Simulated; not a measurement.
# C3H9Cl2NSi: molecular dynamics, part 2 of 2

Purpose: to follow the molecule's vibrations and see whether its bonds hold. The start is relaxed first. Runs: 150 steps of 1 fs at constant energy, with velocities drawn for 1500 K; 150 steps of 0.5 fs under a Nosé-Hoover thermostat at 300 K. SMILES of the start: CN(C)[Si](C)(Cl)Cl.

RKS B3LYP/6-31G*. The steps go on from the part before.

**7. Positions and forces**

Extended XYZ, with forces in eV/Å:

```xyz
16
time_fs=25.0 T=804 dE=1.2829
Si    0.207   -0.216    0.073    0.196   -1.539   -0.071
Cl    0.415   -0.425    2.111    0.698   -0.306    0.630
C     1.857   -0.014   -0.791   -0.629   -2.141   -1.022
H     2.472   -0.917   -0.607    0.032    0.574    0.576
H     1.869    0.003   -1.885   -0.732    0.122   -0.151
H     2.302    0.886   -0.525    1.264    1.573    1.006
Cl   -1.037    1.323    0.011   -1.114    2.844   -0.394
N    -0.820   -1.456   -0.517    1.439    0.343    0.182
C    -1.781   -2.084    0.420    0.411   -2.279   -1.328
H    -2.063   -1.374    1.210    0.169   -0.466   -0.088
H    -2.691   -2.400   -0.125    0.064    0.456    0.035
H    -1.381   -3.116    0.810   -0.479    1.956   -0.091
C    -0.664   -1.622   -1.975    1.543   -0.966    0.041
H    -1.629   -1.794   -2.389   -0.859   -0.820   -0.693
H    -0.305   -0.723   -2.529   -0.301    0.015    0.868
H     0.154   -2.398   -2.282   -1.703    0.634    0.500
16
time_fs=50.0 T=798 dE=1.2946
Si    0.310   -0.315    0.099   -0.670    1.892   -0.021
Cl    0.425   -0.412    2.186    0.335   -0.321   -0.447
C     2.018   -0.123   -0.742   -0.334    2.145   -1.392
H     2.651   -0.980   -0.516    0.485    0.368    0.945
H     1.970   -0.264   -1.870   -0.576    0.510    1.032
H     2.431    0.990   -0.588   -0.415   -2.763   -0.008
Cl   -1.151    1.456   -0.022    1.397   -0.836   -0.176
N    -0.633   -1.542   -0.575   -1.267   -0.944    1.045
C    -1.746   -2.107    0.321    0.393   -0.293   -2.205
H    -2.485   -1.335    0.630    0.422   -0.634   -0.024
H    -2.200   -2.923   -0.296   -0.264    0.861    0.314
H    -1.300   -2.692    1.102    0.285    0.348    1.038
C    -0.942   -1.576   -2.004   -1.172   -0.830   -0.447
H    -1.703   -2.429   -2.132    1.573    0.878   -0.391
H    -1.428   -0.713   -2.481   -0.373    0.473    0.766
H    -0.031   -1.640   -2.599    0.180   -0.856   -0.031
16
time_fs=75.0 T=828 dE=1.2279
Si    0.189   -0.189    0.090    0.162   -1.518    0.374
Cl    0.492   -0.447    2.234   -0.350    0.100   -1.236
C     1.926   -0.114   -0.591   -0.252   -0.678   -0.491
H     2.394   -1.045   -0.180    0.193    1.182    0.504
H     1.950   -0.410   -1.644   -0.386    0.552   -0.368
H     2.410    0.862   -0.469    0.415   -0.529    0.288
Cl   -1.068    1.495   -0.092    0.357   -0.325   -0.106
N    -0.482   -1.715   -0.636   -2.155    1.020    2.112
C    -1.695   -2.209    0.198    1.532    0.383   -0.465
H    -2.581   -1.728   -0.191   -0.504    0.041    0.278
H    -1.757   -3.262    0.067   -0.244   -1.151   -0.260
H    -1.608   -2.026    1.246    0.321    0.235    0.871
C    -1.132   -1.578   -1.939   -0.791    0.286   -0.023
H    -1.233   -2.524   -2.480    0.470    0.021   -0.071
H    -2.156   -1.192   -1.828   -0.202   -0.225    0.013
H    -0.741   -0.779   -2.501    1.434    0.606   -1.419
16
time_fs=100.0 T=1075 dE=0.7827
Si    0.102   -0.263    0.172    0.017    0.359   -1.519
Cl    0.517   -0.478    2.130   -0.241   -0.226    1.429
C     1.801   -0.022   -0.503   -0.085   -1.923   -0.397
H     2.438   -0.814   -0.078    0.011    0.328    0.202
H     1.946   -0.121   -1.568   -0.243    0.290   -0.630
H     2.089    0.928   -0.168    0.952    1.521    0.437
Cl   -0.936    1.511   -0.184   -0.112    0.565    0.192
N    -0.871   -1.473   -0.514    0.060   -1.479    0.129
C    -1.563   -2.457    0.365   -0.834    0.761    0.324
H    -2.606   -2.537    0.021    0.007   -0.044    0.014
H    -1.154   -3.486    0.333    0.211    0.455    0.207
H    -1.650   -2.048    1.449    0.473   -0.870   -1.783
C    -1.034   -1.480   -2.017   -0.751    3.069    1.647
H    -0.411   -2.138   -2.590    0.443   -0.674   -0.104
H    -2.101   -1.563   -2.269    0.134   -0.482    0.017
H    -0.816   -0.381   -2.289   -0.043   -1.650   -0.165
16
time_fs=125.0 T=602 dE=1.6527
Si    0.054   -0.303    0.108   -0.312    2.022    1.348
Cl    0.489   -0.540    2.167   -0.310   -0.077   -0.352
C     1.811    0.083   -0.594    0.337    0.787    0.948
H     2.559   -0.707   -0.399   -0.296    0.141   -0.070
H     1.755    0.259   -1.692    0.248    0.323    0.737
H     2.171    1.044    0.056   -0.984   -2.142   -1.864
Cl   -0.829    1.609   -0.257    0.166   -0.286    0.238
N    -1.347   -1.320   -0.333    3.077   -1.198   -1.272
C    -1.384   -2.658    0.286   -1.546   -1.745   -2.233
H    -2.328   -3.161   -0.139    1.116    0.535    0.467
H    -0.556   -3.421    0.035   -0.655    1.367    0.600
H    -1.600   -2.539    1.309    0.252   -0.113    1.609
C    -0.943   -1.508   -1.792    0.884    0.681   -0.184
H     0.140   -1.913   -1.972   -1.926   -0.199    0.338
H    -1.723   -2.041   -2.358    0.387   -0.082    0.169
H    -0.855   -0.490   -2.185   -0.439   -0.015   -0.478
16
time_fs=150.0 T=843 dE=1.2062
Si   -0.026   -0.103    0.217    0.947   -2.869   -0.813
Cl    0.412   -0.604    2.190   -0.209    0.534    0.100
C     1.649   -0.024   -0.729    0.714   -0.284    1.708
H     2.243   -1.003   -0.770   -1.022    1.211   -0.252
H     1.437    0.438   -1.721    0.710   -0.280    0.617
H     2.266    0.641   -0.008   -0.698   -0.569   -1.595
Cl   -0.726    1.725   -0.293   -0.880    0.894    0.331
N    -1.117   -1.416   -0.297    0.652   -0.543   -1.631
C    -1.207   -2.803    0.198   -1.177    1.149    2.432
H    -2.010   -3.289   -0.319   -0.568   -0.311   -0.680
H    -0.345   -3.458    0.102    0.616    0.166    0.171
H    -1.628   -2.746    1.227    0.917   -0.360   -0.142
C    -1.065   -1.643   -1.771    2.034    0.678   -0.008
H    -0.021   -1.998   -2.124   -1.483   -0.338    0.539
H    -1.874   -2.306   -2.069    0.075   -0.074   -0.256
H    -1.125   -0.719   -2.301   -0.629    0.996   -0.520
```

Reading of run 1. The temperature starts at 1500 K and averages 787 K in the second half, where it ranges from 546 to 1098 K; a mean near half the start is what vibrations about a minimum give, since they share energy equally between motion and strain. The total energy strays from its start by at most 2.15 meV/atom, 2.4 % of the mean kinetic energy, fair for a step of 1 fs. The bonds all hold.

**8. Run 2**

150 steps of 0.5 fs under a Nosé-Hoover thermostat at 300 K, from the relaxed start.

File input.yaml:

```yaml
crystal:
  periodic: [false, false, false]
  atoms:
    - { symbol: Si, position_ang: [0.127035, -0.203897, 0.107163] }
    - { symbol: Cl, position_ang: [0.501636, -0.487892, 2.137222] }
    - { symbol: C, position_ang: [1.733925, 0.126198, -0.783523] }
    - { symbol: H, position_ang: [2.371119, -0.764949, -0.777051] }
    - { symbol: H, position_ang: [1.566235, 0.436356, -1.820506] }
    - { symbol: H, position_ang: [2.269045, 0.935335, -0.276093] }
    - { symbol: Cl, position_ang: [-1.033418, 1.545797, -0.008556] }
    - { symbol: "N", position_ang: [-0.695968, -1.585407, -0.481946] }
    - { symbol: C, position_ang: [-1.848244, -2.164932, 0.20626] }
    - { symbol: H, position_ang: [-1.828676, -1.913388, 1.269361] }
    - { symbol: H, position_ang: [-2.800155, -1.811136, -0.218446] }
    - { symbol: H, position_ang: [-1.82093, -3.259434, 0.118237] }
    - { symbol: C, position_ang: [-0.62917, -1.963845, -1.892232] }
    - { symbol: H, position_ang: [-1.503722, -1.607522, -2.458639] }
    - { symbol: H, position_ang: [0.270815, -1.560347, -2.363832] }
    - { symbol: H, position_ang: [-0.591127, -3.058137, -1.982018] }
basis:
  gaussian: { orbitals: "6-31G*" }
hamiltonian:
  xc: b3lyp
md:
  timestep: 0.5
  n_steps: 150
  ensemble: nvt_nose_hoover
  temperature: 300.0
  initial_velocities: maxwell_boltzmann
  seed: 973490
  nose_hoover: { tau: 50.0, chain_length: 3 }
```

Launch:

```console
> dft run input.yaml --threads 4 --pin off --max-ram 5120MiB --backend cpu --events-out ev --progress --plain --runs-dir out
```

Log, cut to the lines that bear on the results:

```text
Warning: RAYON_NUM_THREADS=4 ignored (pool sized by the plan → 4); use --threads N
[...]
Functional definition: B3LYP
[...]
1516 factors; integrals over basis functions are off by at most 4.2e-4 eV
[...]
mean field -37674.56472856 eV, -1384.5147170375 hartree, gradient 5.5e-5 eV, S^2 0.000000; 0 other end points of the search recorded, 0 dependent functions left out
[...]
reference -37674.56499138 eV, -1384.5147266959 hartree; 41, 41 occupied and 94, 94 virtual orbitals, 1516 factors
md step     0: t =     0.00 fs  T =   300.0 K  F+E_penalty+E_count = -37674.56472856 eV  E_kin = 0.542892 eV  conserved = -37674.02183657 eV  (26 SCF iters)
[...]
md step    18: t =     9.00 fs  T =   157.3 K  F+E_penalty+E_count = -37674.30082133 eV  E_kin = 0.284711 eV  conserved = -37674.01886977 eV  (23 SCF iters)
[...]
md step    36: t =    18.00 fs  T =    90.4 K  F+E_penalty+E_count = -37674.16693305 eV  E_kin = 0.163615 eV  conserved = -37674.01791385 eV  (25 SCF iters)
[...]
md step    54: t =    27.00 fs  T =   147.2 K  F+E_penalty+E_count = -37674.25209342 eV  E_kin = 0.266333 eV  conserved = -37674.02026914 eV  (29 SCF iters)
[...]
md step    72: t =    36.00 fs  T =   160.4 K  F+E_penalty+E_count = -37674.24499232 eV  E_kin = 0.290264 eV  conserved = -37674.01974583 eV  (30 SCF iters)
md step    73: t =    36.50 fs  T =   176.3 K  F+E_penalty+E_count = -37674.27265741 eV  E_kin = 0.319125 eV  conserved = -37674.02063406 eV  (29 SCF iters)
```

**9. The output, continued: dynamics from the start**

Output, continued, cut to the lines that bear on the results:

```text
md step    74: t =    37.00 fs  T =   181.0 K  F+E_penalty+E_count = -37674.27911571 eV  E_kin = 0.327581 eV  conserved = -37674.02086521 eV  (29 SCF iters)
[...]
md step    93: t =    46.50 fs  T =   155.1 K  F+E_penalty+E_count = -37674.19267612 eV  E_kin = 0.280696 eV  conserved = -37674.01880602 eV  (29 SCF iters)
[...]
md step   112: t =    56.00 fs  T =   160.3 K  F+E_penalty+E_count = -37674.15704925 eV  E_kin = 0.290109 eV  conserved = -37674.01694283 eV  (30 SCF iters)
[...]
md step   131: t =    65.50 fs  T =   281.7 K  F+E_penalty+E_count = -37674.34007362 eV  E_kin = 0.509770 eV  conserved = -37674.01968219 eV  (30 SCF iters)
[...]
md step   149: t =    74.50 fs  T =   255.0 K  F+E_penalty+E_count = -37674.26356330 eV  E_kin = 0.461540 eV  conserved = -37674.01949178 eV  (30 SCF iters)
[...]
Atom 6 at    -1.086534     1.459189    -0.070798 Å, force     0.326894    -0.164886     0.031501 eV/Å
Atom 7 at    -0.671675    -1.624791    -0.460624 Å, force     0.579727     0.786897     1.053902 eV/Å
Atom 8 at    -1.835166    -2.075542     0.250678 Å, force    -1.549334     0.465474     1.009752 eV/Å
Atom 9 at    -1.711065    -1.933517     1.336476 Å, force     0.170449    -0.084949    -0.241950 eV/Å
Atom 10 at    -2.796175    -1.509543     0.021605 Å, force     0.907862    -0.477239    -0.214675 eV/Å
Atom 11 at    -2.034956    -3.141033     0.119605 Å, force     0.094469    -0.194206    -0.325227 eV/Å
Atom 12 at    -0.701222    -1.800514    -1.878402 Å, force    -0.463526     0.106237    -0.330170 eV/Å
Atom 13 at    -1.549975    -1.302011    -2.361155 Å, force    -0.254487     0.076664    -0.051081 eV/Å
Atom 14 at     0.191982    -1.347577    -2.270272 Å, force     0.566902    -0.166459    -0.668279 eV/Å
Atom 15 at    -0.761779    -2.858616    -2.103814 Å, force     0.186910    -0.436346    -0.379003 eV/Å
Dipole moment:     0.204568    -0.365790    -0.396716 e Å
```

Run time: 9.1 min. Hardware: 4 threads of Arm Neoverse V1, shared host; peak memory 0.44 GiB.

**10. Frames and traces**

One step in 6; energies are changes from step 0:

| time (fs) | T (K) | potential energy change (meV/atom) | conserved energy change (meV/atom) |
| --- | --- | --- | --- |
| 0.0 | 300 | 0.0 | 0.00 |
| 3.0 | 160 | 16.1 | 0.24 |
| 6.0 | 156 | 16.5 | 0.14 |
| 9.0 | 157 | 16.5 | 0.19 |
| 12.0 | 194 | 12.6 | 0.13 |
| 15.0 | 172 | 15.2 | 0.08 |
| 18.0 | 90 | 24.9 | 0.25 |
| 21.0 | 203 | 12.2 | 0.05 |
| 24.0 | 108 | 23.7 | 0.28 |
| 27.0 | 147 | 19.5 | 0.10 |
| 30.0 | 113 | 23.9 | 0.24 |
| 33.0 | 216 | 13.0 | 0.06 |
| 36.0 | 160 | 20.0 | 0.13 |
| 39.0 | 98 | 27.9 | 0.24 |
| 42.0 | 182 | 18.9 | 0.12 |
| 45.0 | 140 | 24.7 | 0.27 |
| 48.0 | 197 | 18.9 | 0.08 |
| 51.0 | 118 | 28.7 | 0.29 |
| 54.0 | 252 | 14.3 | 0.06 |
| 57.0 | 169 | 24.7 | 0.24 |
| 60.0 | 179 | 24.3 | 0.22 |
| 63.0 | 234 | 18.7 | 0.20 |
| 66.0 | 255 | 17.3 | 0.21 |
| 69.0 | 239 | 19.6 | 0.12 |
| 72.0 | 143 | 31.2 | 0.31 |
| 75.0 | 273 | 16.8 | 0.12 |

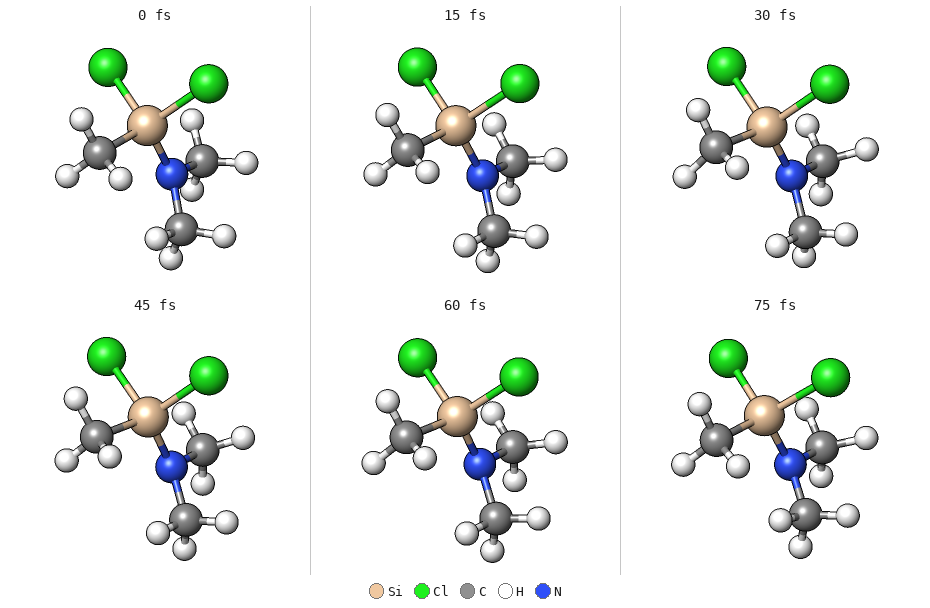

The system at six times, viewed from a free direction. Sticks join atoms within a bonding distance in each frame.

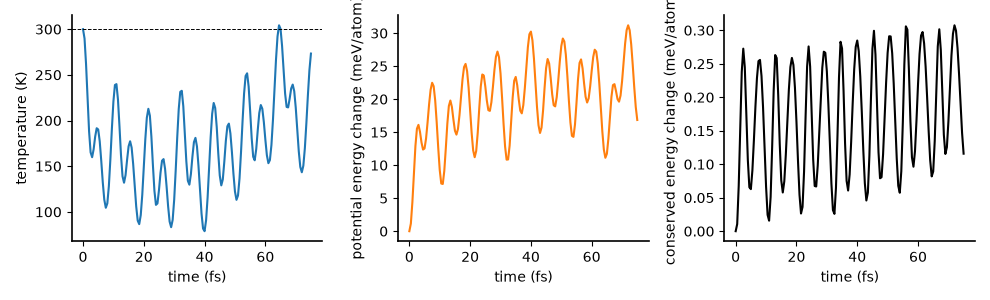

Traces against time; each panel has its own scale. The dashed line is the set temperature.

**11. Positions and forces**

Extended XYZ, with forces in eV/Å:

```xyz
16
time_fs=12.5 T=162 dE=0.2605
Si    0.151   -0.231    0.130   -0.778    0.263   -1.189
Cl    0.518   -0.470    2.132    0.000   -0.193    0.459
C     1.775    0.153   -0.729   -1.318    2.592    0.180
H     2.386   -0.677   -0.772    1.478   -2.077   -0.178
H     1.624    0.571   -1.745    0.045   -0.224    0.440
H     2.302    0.930   -0.120   -0.381   -0.442   -0.426
Cl   -1.054    1.562   -0.016    0.422   -0.641    0.076
N    -0.710   -1.607   -0.517    0.424    0.264    0.360
C    -1.857   -2.166    0.187    1.364   -1.113    1.131
H    -1.670   -2.018    1.270   -0.579   -0.079   -0.410
H    -2.785   -1.753   -0.122   -1.135    0.731   -0.239
H    -1.930   -3.269    0.017    0.237    0.559    0.052
C    -0.686   -2.000   -1.915   -0.479   -0.675   -0.177
H    -1.536   -1.576   -2.480    0.201    0.032   -0.025
H     0.244   -1.732   -2.383    0.508    0.415   -0.350
H    -0.758   -3.113   -2.024   -0.009    0.588    0.296
16
time_fs=25.0 T=124 dE=0.3505
Si    0.141   -0.244    0.102   -0.030    0.912    0.038
Cl    0.534   -0.459    2.143   -0.214   -0.205   -0.063
C     1.800    0.180   -0.668   -1.213    1.951   -0.077
H     2.400   -0.664   -0.790    1.211   -1.644   -0.069
H     1.664    0.640   -1.663    0.045   -0.035    0.288
H     2.312    0.919   -0.011   -0.303   -0.453   -0.408
Cl   -1.058    1.554   -0.021    0.366   -0.637    0.010
N    -0.691   -1.604   -0.516   -0.346   -0.351   -0.112
C    -1.859   -2.166    0.205    0.863   -0.811    0.388
H    -1.830   -2.133    1.313    0.774   -0.019   -0.464
H    -2.749   -1.628   -0.013   -1.180    0.400   -0.741
H    -1.936   -3.232   -0.111   -0.268    0.554    0.329
C    -0.722   -2.020   -1.959   -0.584    0.020    1.139
H    -1.511   -1.506   -2.542   -0.040   -0.261    0.334
H     0.208   -1.766   -2.444    0.574   -0.213   -0.100
H    -0.918   -3.123   -1.934    0.344    0.793   -0.492
16
time_fs=37.5 T=172 dE=0.3054
Si    0.123   -0.219    0.070    0.074   -0.363    0.630
Cl    0.542   -0.456    2.151   -0.331   -0.142   -0.589
C     1.794    0.197   -0.641    0.357   -0.952   -0.070
H     2.444   -0.712   -0.706   -0.486    0.564   -0.131
H     1.750    0.713   -1.595    0.018   -0.013   -0.351
H     2.277    0.859    0.071    0.071    0.265    0.190
Cl   -1.048    1.519   -0.026   -0.085   -0.062   -0.083
N    -0.696   -1.638   -0.522    0.315    0.188    0.192
C    -1.861   -2.145    0.203    0.340   -0.425   -0.158
H    -1.541   -2.133    1.239   -0.847    0.087    0.526
H    -2.787   -1.611   -0.043   -0.018    0.398    0.446
H    -2.081   -3.189   -0.075    0.428    0.043    0.022
C    -0.738   -1.986   -1.921    0.345   -0.500   -1.157
H    -1.559   -1.466   -2.448    0.375    0.075   -0.181
H     0.243   -1.859   -2.421   -0.425    0.581    0.145
H    -0.919   -3.069   -2.092   -0.130    0.257    0.569
16
time_fs=50.0 T=122 dE=0.4486
Si    0.111   -0.208    0.068    0.745   -0.913    0.625
Cl    0.537   -0.459    2.137   -0.272   -0.092   -0.427
C     1.790    0.204   -0.636    0.677   -2.795   -0.406
H     2.439   -0.778   -0.706   -1.130    1.831    0.240
H     1.820    0.677   -1.602   -0.142    0.292   -0.544
H     2.224    0.853    0.092    0.612    0.561    0.516
Cl   -1.041    1.479   -0.036   -0.620    0.690   -0.129
N    -0.677   -1.645   -0.495    0.035    0.661    0.288
C    -1.848   -2.126    0.237   -1.240    1.225   -0.572
H    -1.783   -2.095    1.305    0.899   -0.043    0.855
H    -2.763   -1.474    0.075    0.570   -0.824   -0.460
H    -2.027   -3.151   -0.045   -0.387   -0.499   -0.219
C    -0.735   -1.945   -1.942    0.937    1.417    0.339
H    -1.495   -1.373   -2.501   -0.256   -0.178    0.257
H     0.240   -1.610   -2.388   -0.635   -0.853    0.198
H    -0.934   -3.004   -2.012    0.209   -0.480   -0.561
16
time_fs=62.5 T=200 dE=0.3587
Si    0.136   -0.230    0.101    0.618    0.425    0.113
Cl    0.520   -0.467    2.106   -0.003   -0.157    0.686
C     1.789    0.182   -0.651    1.085   -1.848   -0.410
H     2.461   -0.782   -0.677   -1.200    1.722   -0.118
H     1.703    0.619   -1.651    0.101   -0.186   -0.061
H     2.311    0.902   -0.024   -0.004    0.159    0.192
Cl   -1.057    1.461   -0.051   -0.315    0.424   -0.088
N    -0.660   -1.617   -0.459   -0.437   -0.799   -0.847
C    -1.868   -2.097    0.277   -0.121    1.240   -1.870
H    -1.626   -2.046    1.319   -0.428    0.172    0.758
H    -2.798   -1.516   -0.058    1.031   -0.493    0.860
H    -2.048   -3.118    0.001   -0.037   -0.859   -0.094
C    -0.708   -1.866   -1.926    0.491    0.544    0.334
H    -1.566   -1.360   -2.381    0.068    0.220   -0.235
H     0.240   -1.620   -2.452   -0.482    0.499    0.506
H    -0.800   -2.908   -2.156   -0.366   -1.061    0.275
16
time_fs=75.0 T=273 dE=0.2695
Si    0.188   -0.241    0.137   -0.989    0.189   -1.065
Cl    0.502   -0.482    2.102    0.277   -0.156    1.443
C     1.796    0.142   -0.699    0.537    0.446   -0.758
H     2.473   -0.737   -0.740   -0.268    0.424    0.202
H     1.620    0.466   -1.759    0.192   -0.091    0.793
H     2.293    0.987   -0.150   -0.315   -0.723   -0.500
Cl   -1.087    1.459   -0.071    0.327   -0.165    0.032
N    -0.672   -1.625   -0.461    0.580    0.787    1.054
C    -1.835   -2.075    0.251   -1.549    0.466    1.010
H    -1.711   -1.933    1.337    0.170   -0.085   -0.242
H    -2.796   -1.510    0.022    0.908   -0.477   -0.215
H    -2.035   -3.141    0.120    0.095   -0.194   -0.325
C    -0.701   -1.800   -1.878   -0.464    0.106   -0.330
H    -1.550   -1.302   -2.361   -0.255    0.077   -0.051
H     0.192   -1.348   -2.270    0.567   -0.167   -0.668
H    -0.762   -2.859   -2.104    0.187   -0.436   -0.379
```

Reading of run 2. Against a set 300 K the second half averages 188 K with a spread of 51 K; 22 meV/atom has gone into potential energy, and a thermostat that acts over some 50 fs has not made it up in 75 fs. The conserved energy strays from its start by at most 0.31 meV/atom, 1.6 % of the mean kinetic energy, so a step of 0.5 fs is short enough over this time. The bonds all hold.

**12. What came out**

What follows sums up all 2 parts.

| quantity | value |
| --- | --- |
| relaxation of the start | 16 moves, 0.452 eV lower |
| run 1: length | 150 steps of 1 fs |
| run 1: temperature, first and last step | 1500 and 843 K |
| run 1: temperature, second half | mean 787 K, from 546 to 1098 K |
| run 1: potential energy, second half | +82 meV/atom from this run's first step |
| run 1: largest change of the total energy | 2.15 meV/atom |
| run 1: bonds formed or broken | 0 |
| run 2: length | 150 steps of 0.5 fs |
| run 2: temperature, first and last step | 300 and 273 K |
| run 2: temperature, second half | mean 188 K, from 79 to 304 K |
| run 2: potential energy, second half | +22 meV/atom from this run's first step |
| run 2: largest change of the conserved energy | 0.31 meV/atom |
| run 2: bonds formed or broken | 0 |

What this shows: Mean temperatures of the second halves: 787 K, 188 K. No bond formed or broke in any run. A run of 75 fs with 16 atoms shows the motion but fixes no equilibrium value. The nuclei move classically, without zero-point motion, which matters most for hydrogen.
